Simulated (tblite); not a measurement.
Geometry relaxation of C₇H₁₁ClSi (part 1 of 2)

- system: C₇H₁₁ClSi
- method: GFN2-xTB geometry optimisation, gas phase (tblite 0.8.0)

It belongs to a series of runs on one base structure; here: C replaced by Si.

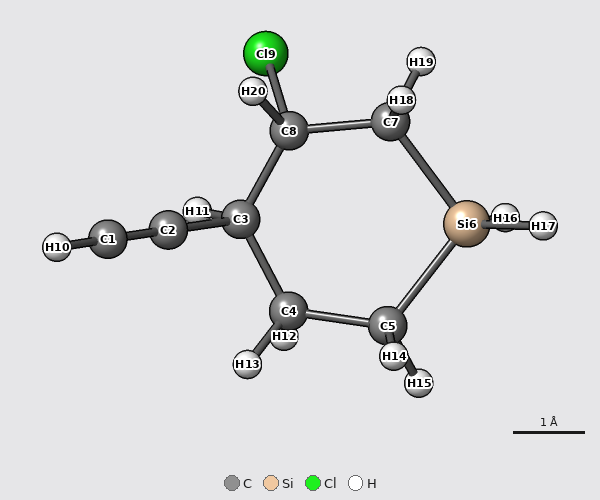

Figure 1. The structure as given in the input (ball-and-stick view, seen at a tilt; atoms are numbered from 1 in the order of the input).

### Summary

| quantity | value |
| --- | --- |
| outcome | converged |
| total energy | −729.6709 eV |
| hardware | 1 CPU thread, shared host |
| wall time | 1.8 s |
| peak memory | 0.18 GiB |

### The input
```
{"job": {"kind": "relax", "xc": "GFN2-xTB", "basis": "xTB"}, "charge": 0, "multiplicity": 1}
C      3.304800    -0.512100     0.019700
C      2.138400    -0.477800    -0.378300
C      0.750400    -0.429900    -0.848800
C      0.397600     0.989000    -1.037600
C     -0.564300     1.684300    -0.151900
Si    -1.931000     0.666900     0.523100
C     -1.169700    -0.989200     0.779700
C     -0.032400    -1.359900    -0.064800
Cl    -0.632800    -2.675300    -1.144900
H      4.293200    -0.536300     0.360000
H      0.821700    -0.855000    -1.892500
H      0.061600     1.162300    -2.072700
H      1.337300     1.587500    -0.951000
H     -0.075000     2.251200     0.669300
H     -1.059200     2.500700    -0.771300
H     -3.030900     0.580300    -0.417100
H     -2.398600     1.169800     1.824300
H     -0.885900    -1.084800     1.858200
H     -1.997600    -1.724800     0.666900
H      0.667400    -1.936400     0.616900
```

The first line tells a small driver script what to run in tblite; the rest is the geometry in Å.

Command:
```bash
OMP_NUM_THREADS=1 python <driver script> task.json out
```

### Output
```
step      E/eV     max force
  0    -728.20631    3.875
  1    -728.32414   12.027
  2    -728.65337    3.847
  3    -728.81014    1.163
  4    -728.83871    0.407
  5    -728.87222    0.957
  6    -728.89243    0.729
  7    -728.90428    0.249
  8    -728.91412    0.313
  9    -728.92531    0.607
 10    -728.93569    0.564
 11    -728.94521    0.284
 12    -728.95504    0.279
 13    -728.96901    0.643
 14    -728.99040    0.886
 15    -729.01561    0.722
 16    -729.04107    0.461
 17    -729.07203    0.453
 18    -729.10620    0.817
 19    -729.15472    1.042
 20    -729.20558    0.865
 21    -729.24269    0.426
 22    -729.26294    0.330
 23    -729.27104    0.464
 24    -729.28869    0.545
 25    -729.30685    0.339
 26    -729.33803    0.309
 27    -729.34487    0.321
 28    -729.36218    0.208
 29    -729.37058    0.221
 30    -729.38833    0.363
 31    -729.40350    0.353
 32    -729.41709    0.263
 33    -729.42869    0.276
 34    -729.44102    0.294
 35    -729.45471    0.339
 36    -729.46935    0.375
 37    -729.48134    0.330
 38    -729.49046    0.285
 39    -729.49811    0.191
 40    -729.50554    0.338
 41    -729.51459    0.204
 42    -729.52271    0.301
 43    -729.53057    0.176
 44    -729.53731    0.184
 45    -729.54318    0.225
 46    -729.54909    0.172
 47    -729.55555    0.179
 48    -729.56317    0.185
 49    -729.57145    0.184
 50    -729.57888    0.315
 51    -729.58456    0.176
 52    -729.58982    0.166
 53    -729.59482    0.182
 54    -729.60088    0.229
 55    -729.60683    0.262
 56    -729.61285    0.199
 57    -729.61878    0.210
 58    -729.62500    0.188
 59    -729.63052    0.140
 60    -729.63453    0.131
 61    -729.63750    0.128
 62    -729.63991    0.135
 63    -729.64212    0.192
 64    -729.64418    0.196
 65    -729.64648    0.096
 66    -729.64841    0.154
 67    -729.65172    0.169
 68    -729.65454    0.157
 69    -729.65625    0.154
 70    -729.65758    0.148
 71    -729.65903    0.123
 72    -729.66056    0.111
 73    -729.66201    0.087
 74    -729.66332    0.103
 75    -729.66468    0.098
 76    -729.66615    0.111
 77    -729.66727    0.074
 78    -729.66792    0.057
 79    -729.66840    0.047
 80    -729.66891    0.055
 81    -729.66936    0.059
 82    -729.66965    0.044
 83    -729.66983    0.033
 84    -729.67000    0.040
 85    -729.67015    0.034
 86    -729.67025    0.027
 87    -729.67030    0.023
 88    -729.67033    0.021
 89    -729.67038    0.020
 90    -729.67043    0.016
 91    -729.67047    0.013
 92    -729.67050    0.013
 93    -729.67053    0.013
 94    -729.67057    0.014
 95    -729.67061    0.012
 96    -729.67065    0.012
 97    -729.67068    0.012
 98    -729.67071    0.013
 99    -729.67073    0.013
100    -729.67075    0.014
101    -729.67078    0.013
102    -729.67081    0.013
103    -729.67084    0.012
104    -729.67086    0.006
```

### Trajectory as extended XYZ (Å, eV, eV/Å), 11 of the 105 frames kept, from step=0 to step=104
```
20
Properties=species:S:1:pos:R:3:forces:R:3 step=0 energy=-728.20631
C     3.3048   -0.5121    0.0197   -3.6770   0.1090  -1.2180
C     2.1384   -0.4778   -0.3783    3.6090  -0.1540   1.3500
C     0.7504   -0.4299   -0.8488    2.5380  -0.3880  -1.9980
C     0.3976    0.9890   -1.0376    0.8300   2.4630  -1.2880
C    -0.5643    1.6843   -0.1519   -0.7860   2.7700   0.2170
Si   -1.9310    0.6669    0.5231   -1.3390   0.3730   0.5730
C    -1.1697   -0.9892    0.7797   -1.5560  -0.7100   2.1190
C    -0.0324   -1.3599   -0.0648    0.2620  -3.2610   1.5400
Cl   -0.6328   -2.6753   -1.1449   -0.0950  -0.3980  -0.5230
H     4.2932   -0.5363    0.3600    0.0840  -0.0030   0.0140
H     0.8217   -0.8550   -1.8925    0.0060   0.1960   0.6310
H     0.0616    1.1623   -2.0727   -0.0100  -0.2530   0.1640
H     1.3373    1.5875   -0.9510   -0.2790  -0.3990  -0.3210
H    -0.0750    2.2512    0.6693   -0.0500  -0.4660  -0.3930
H    -1.0592    2.5007   -0.7713    0.6260  -0.6170   0.6910
H    -3.0309    0.5803   -0.4171   -0.3030  -0.0060  -0.2350
H    -2.3986    1.1698    1.8243   -0.0340   0.0240  -0.1050
H    -0.8859   -1.0848    1.8582   -0.1050   0.1060  -0.6700
H    -1.9976   -1.7248    0.6669    0.5840   0.2450   0.1370
H     0.6674   -1.9364    0.6169   -0.3040   0.3700  -0.6840
20
Properties=species:S:1:pos:R:3:forces:R:3 step=10 energy=-728.93569
C     3.3069   -0.5106    0.0307   -0.4420   0.0190  -0.1250
C     2.1718   -0.4816   -0.3611    0.4620   0.0780   0.3140
C     0.8056   -0.4329   -0.8635    0.0730  -0.0190   0.0260
C     0.4112    1.0597   -1.0792   -0.0530   0.0280  -0.0310
C    -0.5841    1.7711   -0.1565   -0.0510   0.0120   0.1000
Si   -1.9834    0.6786    0.5197   -0.0080   0.0430  -0.0340
C    -1.2068   -1.0289    0.8393   -0.0350   0.0580   0.0300
C    -0.0341   -1.4569   -0.0425    0.0310  -0.0280  -0.0250
Cl   -0.6318   -2.7203   -1.1949   -0.0830   0.0710  -0.0800
H     4.3002   -0.5368    0.3708   -0.0580  -0.0070  -0.0140
H     0.8690   -0.8539   -1.8750   -0.0130  -0.0010   0.0010
H     0.0407    1.1525   -2.0977   -0.2000  -0.0980  -0.1070
H     1.3502    1.6222   -1.0585   -0.0090  -0.0180  -0.0080
H    -0.0537    2.2319    0.6767    0.0860  -0.1220   0.1030
H    -1.0151    2.6108   -0.7121    0.0860  -0.1120   0.0410
H    -3.0936    0.5854   -0.4414    0.0750  -0.0050   0.0530
H    -2.4546    1.2027    1.8202    0.0110  -0.0500  -0.2130
H    -0.8925   -1.0801    1.8826    0.1430   0.0970   0.0080
H    -1.9909   -1.7827    0.7571    0.0380  -0.0050  -0.0230
H     0.6799   -2.0195    0.5724   -0.0520   0.0590  -0.0160
20
Properties=species:S:1:pos:R:3:forces:R:3 step=21 energy=-729.24269
C     3.2654   -0.4392    0.1838   -0.1010   0.0370   0.0240
C     2.1132   -0.3147   -0.1197    0.3340  -0.1100   0.0350
C     0.8408   -0.4002   -0.8101    0.0940   0.0490  -0.1540
C     0.2812    0.9821   -1.1623   -0.1020   0.1060  -0.1480
C    -0.4776    1.6865   -0.0486   -0.0880   0.1070   0.0540
Si   -2.0192    0.6557    0.4057   -0.0260   0.1640   0.0940
C    -1.1148   -0.9634    0.8575   -0.1440   0.0400   0.1150
C    -0.0611   -1.4407   -0.1261    0.0300   0.0810   0.0430
Cl   -0.8684   -2.4009   -1.4149   -0.0820   0.0060  -0.0090
H     4.2688   -0.5296    0.4648    0.0870   0.1200   0.2270
H     1.1448   -0.8494   -1.7636   -0.1050  -0.0660  -0.1940
H    -0.4133    0.8842   -1.9933   -0.0030  -0.1420  -0.2700
H     1.1293    1.5899   -1.5153   -0.1700  -0.0910   0.1280
H     0.1811    1.7981    0.8164   -0.0870   0.0490   0.0260
H    -0.7437    2.6927   -0.3860    0.0580  -0.1040   0.0640
H    -3.0780    0.5186   -0.6253    0.4080  -0.0080   0.1220
H    -2.6461    1.2604    1.5975    0.0550  -0.1520  -0.0690
H    -0.6040   -0.7993    1.8095   -0.0400   0.0230   0.0500
H    -1.8130   -1.7866    1.0148    0.0130   0.0360   0.0870
H     0.6097   -2.1337    0.4024   -0.1290  -0.1470  -0.2260
20
Properties=species:S:1:pos:R:3:forces:R:3 step=31 energy=-729.40350
C     3.2407   -0.3688    0.2931    0.1550   0.0400   0.1680
C     2.1351   -0.3256   -0.1585   -0.3510  -0.0280   0.0270
C     0.8628   -0.4207   -0.8528   -0.1350   0.0560  -0.1480
C     0.2324    0.9384   -1.2049   -0.0940   0.0390  -0.0700
C    -0.4437    1.6549   -0.0343    0.2020   0.0510  -0.0270
Si   -1.9764    0.6582    0.4526    0.1820   0.0710  -0.0910
C    -1.0404   -0.9273    0.9063    0.0050  -0.0720   0.0890
C    -0.0931   -1.4279   -0.1754   -0.0070   0.0600   0.0820
Cl   -1.0986   -2.1652   -1.4758   -0.0340   0.0320   0.0130
H     4.1966   -0.3753    0.7237    0.0120   0.0550   0.0380
H     1.1146   -0.8736   -1.8199    0.1100  -0.0860  -0.0840
H    -0.5103    0.7298   -1.9813    0.0060   0.1490  -0.0080
H     0.9923    1.5956   -1.6481    0.0210  -0.2350   0.0950
H     0.2544    1.6726    0.8050    0.0400   0.1690  -0.0110
H    -0.6485    2.6883   -0.3150   -0.0150  -0.0590   0.0170
H    -2.8226    0.4817   -0.7154   -0.2220  -0.0300  -0.1010
H    -2.7024    1.1838    1.6023   -0.0430   0.0170   0.0780
H    -0.4705   -0.7214    1.8156    0.1130  -0.1090  -0.0410
H    -1.7330   -1.7328    1.1435    0.0430  -0.1090   0.0720
H     0.5057   -2.2541    0.2269    0.0130  -0.0130  -0.0990
20
Properties=species:S:1:pos:R:3:forces:R:3 step=42 energy=-729.52271
C     3.0799   -0.2588    0.4337    0.1330   0.0240   0.1060
C     2.0389   -0.3590   -0.1433   -0.2960   0.0530  -0.0190
C     0.8092   -0.4666   -0.9120    0.0490  -0.1320   0.0220
C     0.2484    0.9285   -1.2413    0.0520  -0.1240  -0.0730
C    -0.3771    1.6680   -0.0561    0.0970  -0.0290  -0.1190
Si   -1.8694    0.6319    0.5006   -0.0360   0.1000  -0.0190
C    -0.9498   -0.9704    0.9484   -0.0060  -0.0060   0.0150
C    -0.1448   -1.4668   -0.2373   -0.1210  -0.0710  -0.1120
Cl   -1.3282   -2.0331   -1.4855    0.1590   0.0340   0.0790
H     3.9941   -0.1723    0.9363    0.0600   0.0030   0.0730
H     1.0998   -0.9343   -1.8650   -0.0040   0.0640  -0.0270
H    -0.5108    0.8194   -2.0215    0.0910  -0.0070  -0.0050
H     1.0875    1.4971   -1.6617   -0.1490   0.0550   0.0470
H     0.3670    1.7944    0.7306   -0.0060  -0.0600   0.0430
H    -0.6501    2.6677   -0.3875   -0.0810   0.0470   0.0060
H    -2.7494    0.4739   -0.6615   -0.0580  -0.0310   0.0550
H    -2.6697    1.1127    1.6274    0.1250   0.0550   0.0600
H    -0.2809   -0.8039    1.7952    0.0920   0.0390  -0.0700
H    -1.6357   -1.7581    1.2553   -0.0260  -0.0590  -0.0050
H     0.4359   -2.3597    0.0326   -0.0760   0.0440  -0.0560
20
Properties=species:S:1:pos:R:3:forces:R:3 step=52 energy=-729.58982
C     2.9428   -0.1783    0.5751    0.0230  -0.0130   0.0450
C     1.9413   -0.3637   -0.0519    0.0220   0.0740  -0.1390
C     0.7966   -0.4953   -0.9371   -0.0280  -0.1260   0.0030
C     0.2551    0.9017   -1.2902    0.0460  -0.0710   0.0050
C    -0.3641    1.6443   -0.1072   -0.0010   0.0080  -0.0850
Si   -1.8264    0.6270    0.5507    0.0030   0.0390   0.0000
C    -0.8950   -0.9923    0.9225   -0.0380   0.0110   0.0290
C    -0.1986   -1.4941   -0.3266   -0.0800  -0.0750   0.0230
Cl   -1.4226   -1.9627   -1.5556    0.0250   0.1060  -0.0300
H     3.8176   -0.0369    1.1342    0.0080  -0.0170   0.0940
H     1.1588   -0.9462   -1.8709    0.0630   0.0010  -0.0150
H    -0.4699    0.8004   -2.1012   -0.0360  -0.0010   0.0740
H     1.1014    1.4830   -1.6701   -0.0200  -0.0340  -0.0720
H     0.4065    1.7880    0.6537   -0.0720  -0.0290   0.0180
H    -0.6631    2.6360   -0.4412   -0.0390   0.0490  -0.0030
H    -2.8040    0.4394   -0.5308   -0.0130   0.0430   0.1600
H    -2.4533    1.1821    1.7577    0.0810  -0.0510  -0.0730
H    -0.1078   -0.8215    1.6602   -0.0650   0.0480   0.0750
H    -1.5471   -1.7678    1.3259    0.0270  -0.0140  -0.0750
H     0.3266   -2.4322   -0.1098    0.0960   0.0510  -0.0350
```

Hardware: one thread of Arm Neoverse N1. The machine was shared with other jobs.
